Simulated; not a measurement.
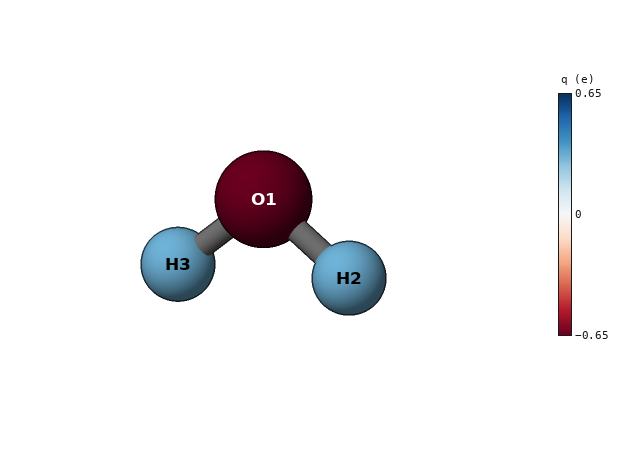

Atoms are coloured by their Mulliken charges. Computed geometry: PBE0-D4/def2-TZVP optimisation. Level of theory: RKS PBE0-D4/def2-TZVP.

List the Mulliken charges.

```csv
atom,value (e)
O1,−0.65
H2,0.32
H3,0.32
```

Mulliken values depend strongly on the basis set and can even reverse the polarity of a bond.

Run time: the PBE0-D4/def2-TZVP vibrational analysis behind this (3 atoms in its input) took 1 s on 4 threads of Arm Neoverse V2. The host was shared, so the time is rough. The program was a development build.
